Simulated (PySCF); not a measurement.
**Run report: COS, single-point calculation**

The run: single-point calculation of COS, multiplicity 3. Method and program: RPA/STO-6G, UHF (PySCF 2.14.0).

The geometry is that of the parent species in another charge or spin state. The geometry comes from this level: PBE0-D4/def2-TZVP.

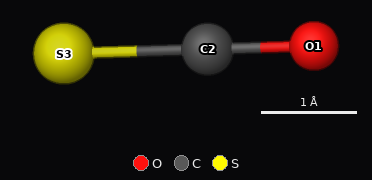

*The input geometry (ball-and-stick view, seen at an oblique angle; atoms are numbered from 1 in the order of the input).*

Bond lengths as drawn: C–O 1.15 Å and C–S 1.56 Å.

Input file (calc.py):
```python
from pyscf import gto
from pyscf.gw.urpa import URPA

molecule = gto.M(
    atom='O 0.921990 0.684410 0.582150; C 0.096740 0.071800 0.061080; S -1.018720 -0.756210 -0.643230',
    max_memory=1860,
    basis='sto-6g',
    spin=2,
    charge=0,
    verbose=3,
)

hf = molecule.UHF()
hf.conv_tol = 1e-10
hf.kernel()
if not hf.converged:
    hf = hf.newton().run(hf.mo_coeff, hf.mo_occ)

rpa = URPA(hf, frozen=7)
rpa.kernel()
e_exx = hf.e_tot
energy = e_exx + rpa.e_corr
print('Final energy', energy)
```

Command:
```bash
OMP_NUM_THREADS=1 python calc.py
```

Log:
```
WARN: HOMO 0.168381015255064 >= LUMO -0.286800162807572

converged SCF energy = -508.33132884303  <S^2> = 2.0043022  2S+1 = 3.0028667

WARN: Even tempered Gaussians are generated as DF auxbasis for  S O C

E(URPA) = -508.448206803897  E_corr = -0.120145696750813  E_hf = -508.328061107146
Final energy -508.45147453978126
```

Key numbers:

```tsv
quantity	value
outcome	converged
total energy	−508.451475 hartree
SCF energy	−508.331329 hartree
correlation energy	−0.120146 hartree
basis functions	19
⟨S²⟩	2.004
hardware	1 thread of Arm Neoverse V2, 128 GiB of memory available, shared host
wall time	0.88 s
peak memory	0.12 GiB
```
